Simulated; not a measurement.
# A MoS2/WS2 heterostructure: alignment and tunnelling, part 3 of 5

Is the second crystal in MoS2/WS2 a barrier for electrons, for holes, or both? The lead is MoS2 3R layers and the layer set into it WS2 3R layers, on a common net of side 3.17 Å (+0.0 % and +0.0 % against typed lattice constants near PBE's). Layer spacings come from each crystal relaxed along the normal on that net, and the joins take the mean spacing. The first steps treat the bulk crystals alone. r2SCAN has lattice constants of its own, so the true strain differs.

r2SCAN+D3(BJ) DFT, plane waves, PAW files (the session's first sound run).

So far. Step 3 (The bulk crystal and its band edges, crystal WS2 3R …): The searched edges give 1.15 eV, against 1.16 eV on the mesh. Step 5 (Band edges, crystal MoS2 3R layers): The searched edges give 1.01 eV, against 1.01 eV on the mesh.

## (6) T(E) of the stack, stack MoS2 12 / WS2 3, barrier thickness 6.18 Å

This step: r2SCAN DFT, plane waves, PAW files; ballistic transmission by layer matching, the first crystal as both leads.

System of this step: MoS2 (12) / WS2 (3). The cell holds 15 atoms: 10 S, 4 Mo and 1 W. Cell: a = 3.170 Å, b = 3.170 Å, c = 30.833 Å, α = 92.9°, β = 87.1°, γ = 120.0°. Regions: 0: MoS2, 12 atoms (8 S and 4 Mo); 1: WS2, 3 atoms (2 S and 1 W). The structure's axis is c.

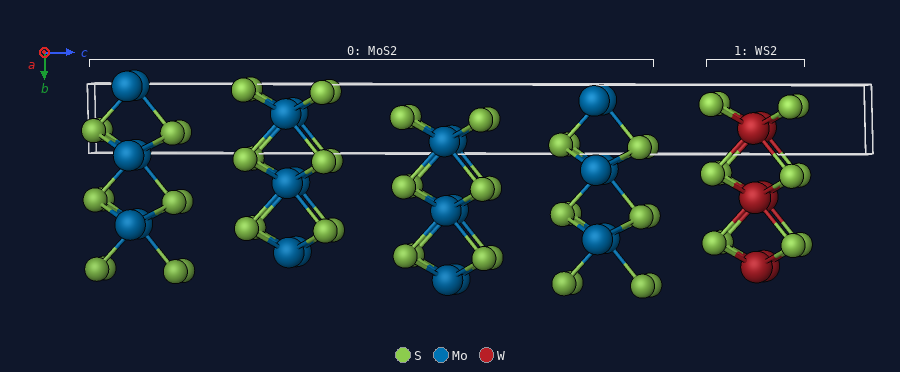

The cell of this step (sulfur green, molybdenum blue, tungsten red). Bonds to atoms that aren't drawn are left out. 2×3×1 cells are drawn.

The layer is set into the first crystal, whose middle serves as both leads. T(E) is solved over a window about the lead's gap, at the wavevectors (0, 0) and (0.1797, 0.1823).

The input, input.yaml:

```yaml
crystal:
  lattice:
    - [3.17, 0.0, 0.0]
    - [-1.585, 2.74530053, 0.0]
    - [1.585, -0.9151001767, 30.7788002728]
  atoms:
    - { symbol: S, position: [0.3333333333, 0.6666666667, 0.0] }
    - { symbol: Mo, position: [-0.0168134999, 0.0168134999, 0.0504404997] }
    - { symbol: S, position: [0.2996969064, 0.7003030936, 0.1009092807] }
    - { symbol: S, position: [-0.066569462, 0.066569462, 0.199708386] }
    - { symbol: Mo, position: [0.5832837048, 0.4167162952, 0.2501488857] }
    - { symbol: S, position: [-0.1002058889, 0.1002058889, 0.3006176667] }
    - { symbol: S, position: [0.5335277427, 0.4664722573, 0.399416772] }
    - { symbol: Mo, position: [0.1833809095, 0.8166190905, 0.4498572716] }
    - { symbol: S, position: [0.4998913158, 0.5001086842, 0.5003260527] }
    - { symbol: S, position: [0.1336249474, 0.8663750526, 0.5991251579] }
    - { symbol: Mo, position: [-0.2165218859, 0.2165218859, 0.6495656576] }
    - { symbol: S, position: [0.0999885205, 0.9000114795, 0.7000344386] }
    - { symbol: S, position: [-0.2664496542, 0.2664496542, 0.7993489627] }
    - { symbol: W, position: [0.3833313673, 0.6166686327, 0.850005898] }
    - { symbol: S, position: [-0.300228492, 0.300228492, 0.900685476] }
kpoints:
  mp_grid: { grid: [12, 12, 1] }
scf:
  occupations: { method: fermi_dirac, width: 0.02585 }
  max_iter: 120
hamiltonian:
  xc: r2scan
output:
  eigenvalues: true
  transmission:
    leads: [[4, 7]]
    kpoints: [[0.0, 0.0], [0.1797, 0.1823]]
    e_range: [-2.0, 2.5]
    de: 0.06
  write_potential: true
  write_density: true
  volumetric_format: npy
```

The run is started by

```console
dft run input.yaml --threads 4 --pin off --max-ram 10240MiB --backend cpu --events-out ev --progress --plain --runs-dir out
```

Numbers of over 12 decimals in the logs are rounded to 6 here.

The program printed:

```text
Warning: crystal.symmetry: narrowed to the stabiliser of the k-point mesh — unitary ops 6 → 2; excluded 4 operations that carry a point of the 12×12×1 mesh (shift [0, 0, 0]) off the mesh (the run samples exactly the mesh kpoints.mp_grid names, as under crystal.symmetry.detect: false, and its converged state has the mesh's symmetry, not the crystal's; ε∞, the Born charges and the force constants of a linear response (`dielectric:` by the response, `phonons.method: dfpt`) are averaged over those of the crystal's operations that the state keeps within a tolerance, where `mesh_tensors`, `unaveraged_element` or `gamma_mean_max_change_ev_ang2` stands beside them; [rest of the remark cut]
[...]
Crystal: 15 atoms, lattice volume = 267.856 Å³
Basis set: ecut = 500 eV, 6755 PW (Γ), exchange–correlation on 96×96×900 points (64 copies of the dense FFT grid, shifted against one another)
Bands: 80, of which v1, the nominal top of the filled ones, is band 65 counted from 1 (64 counted from 0)
Symmetry: 2 space group operations
k-points: 43 of 144 (time reversal used)
[...]
SCF iter   1: F=—  HF=-39339.959673 eV  |F-HF|=—  |Δ(HF+E_count)|=         —  Δρ=1.00e-2  dr2=3.87e-1  dr2_τ=2.92e-1  ethr=1.77e-3  ⟨swp⟩=6.3  Hψ=14359  notcnv=0
[...]
SCF iter  10: F=-39340.200334 eV  HF=-39340.200334 eV  |F-HF|=2.32e-8  |Δ(HF+E_count)|=   4.45e-8  Δρ=1.94e-6  dr2=3.35e-8  dr2_τ=1.50e-9  ethr=7.69e-11  ⟨swp⟩=8.2  Hψ=9437  notcnv=0
SCF 1 converged in 10 iterations: F = -39340.200334 eV  dr2 = 3.35e-8
[...]
transmission: 10 of 96 steps passed
transmission: 26 of 96 steps passed
[...]
transmission: 96 of 96 steps passed
SCF converged after 10 iterations
Free energy (F): -39340.200334 eV
[...]
Internal energy: -39340.200334 eV  (E = F + TS)
E sigma→0 (E₀):  -39340.200334 eV
Fermi energy:    11.458468 eV
[...]
--- Band table (eV; the first three rows and the last of 43) ---
  k-point 0: bands = [... 61 lower, 10.5099, 10.5745, 10.9179, 10.9934, 13.1147, 13.1147, 13.1363, 13.1363, ... 11 higher]
  k-point 1: bands = [... 61 lower, 10.4098, 10.4765, 10.7217, 10.7912, 13.0419, 13.0545, 13.0686, 13.0769, ... 11 higher]
  k-point 2: bands = [... 61 lower, 10.0166, 10.0975, 10.1629, 10.2245, 12.5567, 12.6783, 12.7738, 12.9150, ... 11 higher]
  k-point 42: bands = [... 61 lower, 9.4611, 9.5272, 9.5625, 9.6012, 12.5930, 12.6042, 12.6199, 12.6334, ... 11 higher]
--- Transmission ---
  basis      : 91 plane waves across, 48 finite elements along
  points     : 2, as listed
  energies   : 76 from -2.000000 to 2.500000 eV about the Fermi level, 0.060000 eV apart; the leads are filled to 0.000000 eV, and channels, transmission and decay are at -0.020000 eV
  crystal 0  : S2Mo1, at the sites [4, 7], period 6.1468 Å, over 24.59 Å; its Hamiltonian steps by up to 1.7 meV
    offset         : up to 0.0000 Å between an atom of the period and one for which it stands
    channels       : 0.000000e0 a spin
    conductance    : none, the energies end too early or step too widely for 300 K: set another output.transmission.e_range or a lower de, or, where they end at an eighth of basis.ecutwfc, a higher one
    slowest decay  : 0.2365 /Å at (0.1797, 0.1823)
  junction   : crystal 0 to crystal 0, 10.77 to 35.41 Å
    transmission   : 0.000000e0 a spin
[...]
```

The job ended after 16 s (4 threads of AMD EPYC 9R45, shared host; peak memory 1.7 GiB).

Numbers from this step:

```
free energy                                     : -39340.2003 eV
Fermi energy                                    : 11.46 eV
potential step in the lower lead                : 1.7 meV
slowest decay in the lead, at its filling level : 0.2365 Å⁻¹
```

One spin. Table of transmission, mean over the listed wavevectors by energy, zero at the Fermi level:

| energy (eV) | transmission, mean over the listed wavevectors |
| --- | --- |
| -2.0000 | 0.481 |
| -1.7600 | 0 |
| -1.5800 | 0.479 |
| -1.5200 | 0.478 |
| -1.2800 | 0.471 |
| -0.9800 | 0.455 |
| -0.7400 | 0.421 |
| -0.5000 | 0.0787 |
| -0.2600 | 0 |
| -0.0200 | 0 |
| 0.2200 | 0 |
| 0.5200 | 0.0223 |
| 0.7600 | 0.322 |
| 0.8800 | 0.343 |
| 1.0000 | 0.318 |
| 1.2400 | 0 |
| 1.4200 | 0.381 |
| 1.4800 | 0.344 |
| 1.7200 | 0.00106 |
| 1.9600 | 0.0639 |
| 2.0200 | 0.00820 |
| 2.2600 | 0 |
| 2.5000 | 0 |

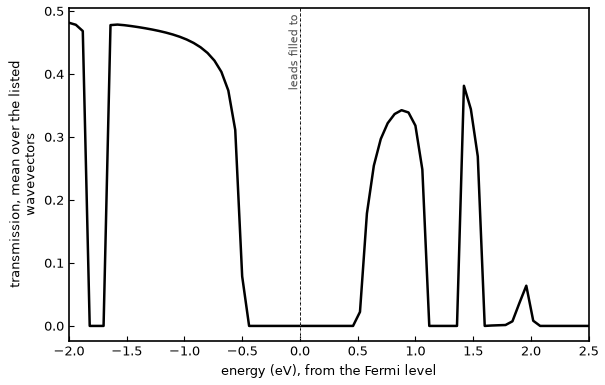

Transmission, mean over the listed wavevectors against energy.

Lower lead, k parallel (0, 0); values up to 1.5 1/Å, a degenerate pair printed once or twice; energies at which all values exceed this have no row. Table of Im kz of the slowest decaying states by energy, zero at the Fermi level:

| energy (eV) | decay 1 (Å⁻¹) | decay 2 (Å⁻¹) | decay 3 (Å⁻¹) | decay 4 (Å⁻¹) |
| --- | --- | --- | --- | --- |
| -2.000 | 0.747 | 1.03 | 1.20 | - |
| -1.520 | 0.786 | 1.00 | 1.14 | - |
| -0.980 | 0.795 | 0.959 | 1.07 | - |
| -0.500 | 0.785 | 0.914 | 1.00 | 1.49 |
| -0.020 | 0.345 | 0.760 | 0.859 | 0.909 |
| 0.520 | 0.662 | 0.714 | 0.776 | 1.41 |
| 1.000 | 0.653 | 0.666 | 0.676 | 1.36 |
| 1.480 | 0.424 | 0.562 | 0.681 | 1.32 |
| 2.020 | 0.581 | 0.679 | 1.27 | - |
| 2.500 | 0.484 | 0.668 | 0.672 | 1.22 |

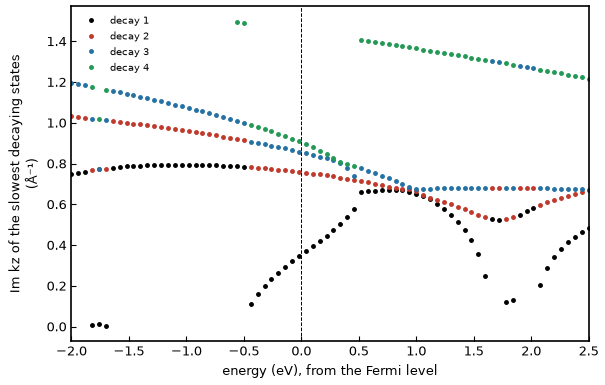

Im kz of the slowest decaying states, plotted against energy.

Lower lead, k parallel (0.1797, 0.1823); values up to 1.5 1/Å, a degenerate pair printed once or twice; energies at which all values exceed this have no row. Table of Im kz of the slowest decaying states by energy, zero at the Fermi level:

| energy (eV) | decay 1 (Å⁻¹) | decay 2 (Å⁻¹) | decay 3 (Å⁻¹) | decay 4 (Å⁻¹) |
| --- | --- | --- | --- | --- |
| -2.000 | 0.203 | 0.361 | 0.602 | 0.919 |
| -1.520 | 0.277 | 0.574 | 0.575 | 1.08 |
| -0.980 | 0.298 | 0.596 | 0.640 | 1.10 |
| -0.500 | 0.285 | 0.616 | 0.691 | 1.11 |
| -0.020 | 0.237 | 0.652 | 0.804 | 1.000 |
| 0.520 | 0.619 | 0.621 | 0.940 | 0.948 |
| 1.000 | 0.453 | 0.456 | 0.930 | 0.939 |
| 1.480 | 0.194 | 0.479 | 0.900 | 0.909 |
| 2.020 | 0.0767 | 0.0916 | 0.487 | 0.857 |
| 2.500 | 0.332 | 0.335 | 0.486 | 0.814 |

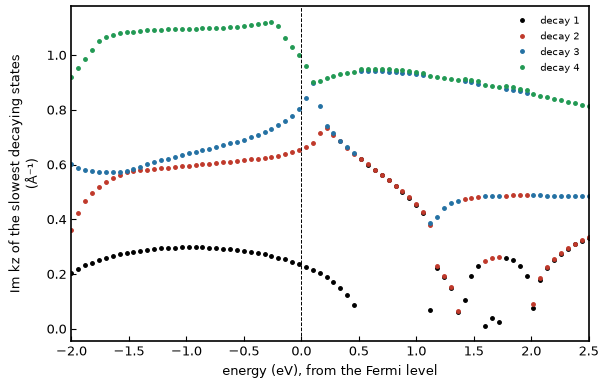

Im kz of the slowest decaying states, plotted against energy.

At the listed wavevectors the lead's channels close after -0.50 eV and open again at +0.52 eV (grid energies). At +0.72 eV, 0.2 eV over the upper of these grid energies, the mean transmission is 0.31, and at -0.70 eV it is 0.41. In the worse lead the potential repeats within 1.7 meV, which the program lets pass.

## (7) T(E) of the stack, stack MoS2 12 / WS2 6, barrier thickness 12.37 Å

System of this step: MoS2 (12) / WS2 (6). The cell holds 18 atoms: 12 S, 4 Mo and 2 W. Its edges and angles: a = 3.170 Å, b = 3.170 Å, c = 36.970 Å, α = 90.0°, β = 90.0°, γ = 120.0°. Regions: 0: MoS2, 12 atoms (8 S and 4 Mo); 1: WS2, 6 atoms (4 S and 2 W). The structure's axis is c.

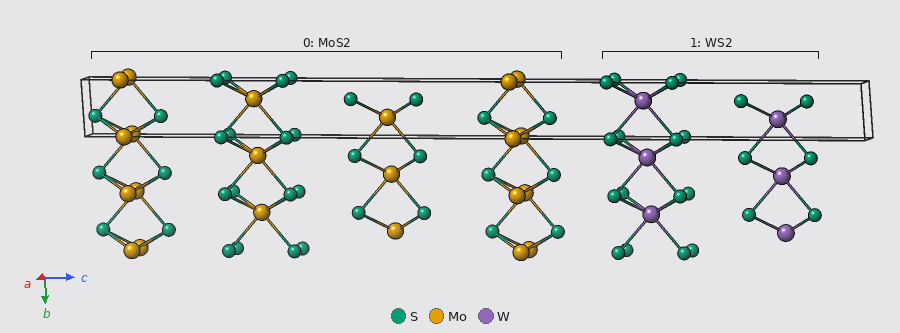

The cell of this step (sulfur teal, molybdenum orange, tungsten purple). Bonds to atoms that aren't drawn are left out. 1×3×1 cells are drawn. Some periodic images of atoms are drawn too.

A thicker layer on the same net, with the same lead.

The input, input.yaml:

```yaml
crystal:
  lattice:
    - [3.17, 0.0, 0.0]
    - [-1.585, 2.74530053, 0.0]
    - [0.0, 0.0, 36.9704624463]
  atoms:
    - { symbol: S, position: [0.3333333333, 0.6666666667, 0.0] }
    - { symbol: Mo, position: [0.0, 0.0, 0.0419929306] }
    - { symbol: S, position: [0.3333333333, 0.6666666667, 0.0840094062] }
    - { symbol: S, position: [0.0, 0.0, 0.1662620405] }
    - { symbol: Mo, position: [0.6666666667, 0.3333333333, 0.2082549712] }
    - { symbol: S, position: [0.0, 0.0, 0.2502714467] }
    - { symbol: S, position: [0.6666666667, 0.3333333333, 0.332524081] }
    - { symbol: Mo, position: [0.3333333333, 0.6666666667, 0.3745170117] }
    - { symbol: S, position: [0.6666666667, 0.3333333333, 0.4165334872] }
    - { symbol: S, position: [0.3333333333, 0.6666666667, 0.4987861215] }
    - { symbol: Mo, position: [0.0, 0.0, 0.5407790522] }
    - { symbol: S, position: [0.3333333333, 0.6666666667, 0.5827955277] }
    - { symbol: S, position: [0.0, 0.0, 0.6654772606] }
    - { symbol: W, position: [0.6666666667, 0.3333333333, 0.7076503791] }
    - { symbol: S, position: [0.0, 0.0, 0.7498423482] }
    - { symbol: S, position: [0.6666666667, 0.3333333333, 0.8329531796] }
    - { symbol: W, position: [0.3333333333, 0.6666666667, 0.8751262981] }
    - { symbol: S, position: [0.6666666667, 0.3333333333, 0.9173182671] }
kpoints:
  mp_grid: { grid: [12, 12, 1] }
scf:
  occupations: { method: fermi_dirac, width: 0.02585 }
  max_iter: 120
hamiltonian:
  xc: r2scan
output:
  eigenvalues: true
  transmission:
    leads: [[4, 7]]
    kpoints: [[0.0, 0.0], [0.1797, 0.1823]]
    e_range: [-2.0, 2.5]
    de: 0.06
  write_potential: true
  write_density: true
  volumetric_format: npy
  elf: true
```

The program printed:

```text
[...]
Crystal: 18 atoms, lattice volume = 321.739 Å³
Basis set: ecut = 500 eV, 8145 PW (Γ), exchange–correlation on 96×96×1080 points (64 copies of the dense FFT grid, shifted against one another)
Bands: 96, of which v1, the nominal top of the filled ones, is band 78 counted from 1 (77 counted from 0)
Symmetry: 6 space group operations
[...]
k-points: 19 of 144 (time reversal used)
[...]
SCF iter   1: F=—  HF=-51551.518756 eV  |F-HF|=—  |Δ(HF+E_count)|=         —  Δρ=9.72e-3  dr2=4.14e-1  dr2_τ=3.76e-1  ethr=1.77e-3  ⟨swp⟩=6.3  Hψ=7672  notcnv=0
[...]
SCF iter  10: F=-51551.833150 eV  HF=-51551.833150 eV  |F-HF|=1.78e-8  |Δ(HF+E_count)|=   3.28e-8  Δρ=2.24e-6  dr2=3.96e-8  dr2_τ=2.54e-9  ethr=6.41e-11  ⟨swp⟩=8.9  Hψ=5520  notcnv=0
SCF 1 converged in 10 iterations: F = -51551.833150 eV  dr2 = 3.96e-8
[...]
transmission: 18 of 116 steps passed
transmission: 26 of 116 steps passed
[...]
transmission: 116 of 116 steps passed
SCF converged after 10 iterations
Free energy (F): -51551.833150 eV
[...]
Internal energy: -51551.833150 eV  (E = F + TS)
E sigma→0 (E₀):  -51551.833150 eV
Fermi energy:    11.541298 eV
[...]
--- Band table (eV; the first three rows and the last of 19) ---
  k-point 0: bands = [... 74 lower, 10.5318, 10.9122, 10.9351, 11.1057, 13.1689, 13.1689, 13.1903, 13.1903, ... 14 higher]
  k-point 1: bands = [... 74 lower, 10.4528, 10.7383, 10.7538, 10.8914, 13.0955, 13.1096, 13.1225, 13.1310, ... 14 higher]
  k-point 2: bands = [... 74 lower, 10.1163, 10.2046, 10.2311, 10.3056, 12.6165, 12.7236, 12.8138, 12.9591, ... 14 higher]
  k-point 18: bands = [... 74 lower, 10.2280, 10.2300, 10.4352, 10.4397, 12.0289, 12.0314, 12.0341, 12.0366, ... 14 higher]
--- Transmission ---
  basis      : 91 plane waves across, 58 finite elements along
  points     : 2, as listed
[...]
channels       : 0.000000e0 a spin
[...]
slowest decay  : 0.2318 /Å at (0.1797, 0.1823)
  junction   : crystal 0 to crystal 0, 10.77 to 41.60 Å
    transmission   : 0.000000e0 a spin
[...]
```

Elapsed: 11 s, on 4 threads; peak memory 1.9 GiB; 44 s of CPU time.

Numbers from this step:

* free energy: -51551.8332 eV
* Fermi energy: 11.54 eV
* potential step in the lower lead: 2.7 meV

One spin. The transmission, mean over the listed wavevectors by energy, zero at the Fermi level:

| energy (eV) | transmission, mean over the listed wavevectors |
| --- | --- |
| -2.0000 | 0.427 |
| -1.7600 | 0 |
| -1.5200 | 0.422 |
| -1.2800 | 0.424 |
| -0.9800 | 0.453 |
| -0.7400 | 0.498 |
| -0.5000 | 0 |
| -0.2600 | 0 |
| -0.0200 | 0 |
| 0.2200 | 0 |
| 0.5200 | 0.0135 |
| 0.7600 | 0.150 |
| 1.0000 | 0.313 |
| 1.2400 | 0 |
| 1.4200 | 0.185 |
| 1.4800 | 0.112 |
| 1.7200 | 1.1e-4 |
| 1.9600 | 0.385 |
| 2.0200 | 0 |
| 2.2600 | 0 |
| 2.5000 | 0 |

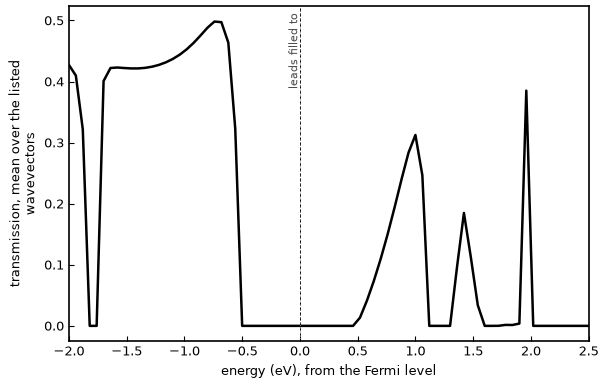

Transmission, mean over the listed wavevectors against energy.

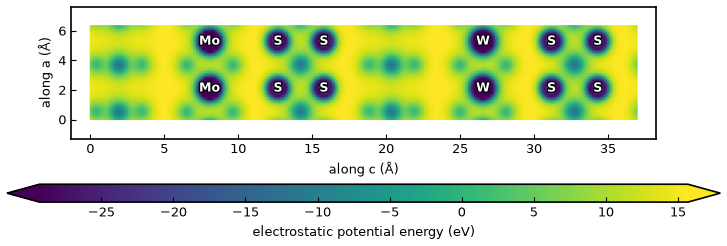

Electrostatic potential energy in the ca plane at fractional y = 0.333, with atoms of Mo and S and W within 0.2 Å of it. With pseudopotentials it is smooth inside the atoms' cores, unlike the true potential.

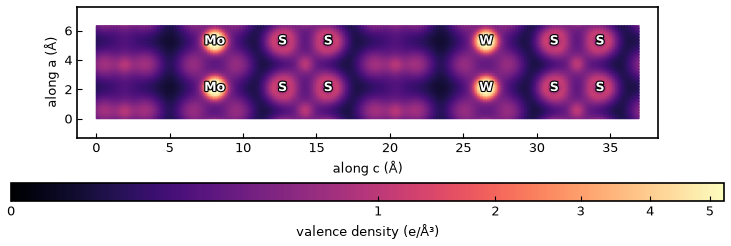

Valence density in the ca plane at fractional y = 0.333, with atoms of Mo and S and W within 0.2 Å of it. It is the smooth field of the valence electrons, not physical close to the nuclei. The colour scale is stretched toward low values.

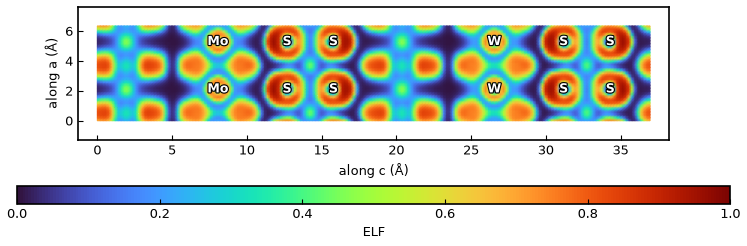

ELF in the ca plane at fractional y = 0.333, with atoms of Mo and S and W within 0.2 Å of it. It is the smooth field of the valence electrons, not physical close to the nuclei.

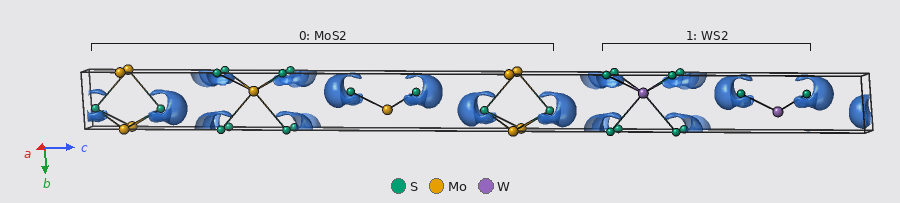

Surface of ELF = 0.85. Bonds to atoms that aren't drawn are left out.

At the listed wavevectors the lead's channels close after -0.56 eV and open again at +0.52 eV (grid energies). At +0.72 eV, 0.2 eV over the upper of these grid energies, the mean transmission is 0.12, and at -0.76 eV it is 0.49. In the worse lead the potential repeats within 2.7 meV, which the program lets pass.

(Part 3 of 5 ends here.)

[Logs are printed without paths, hosts, clocks, repeated set-up lines and the standing remarks that a program may print on its own settings, such as how far it seeks lower states.]

[Hosts, paths, dates, database ids (printed as entryN), source tags and the programs' standing remarks are cut or masked in the printed files.]
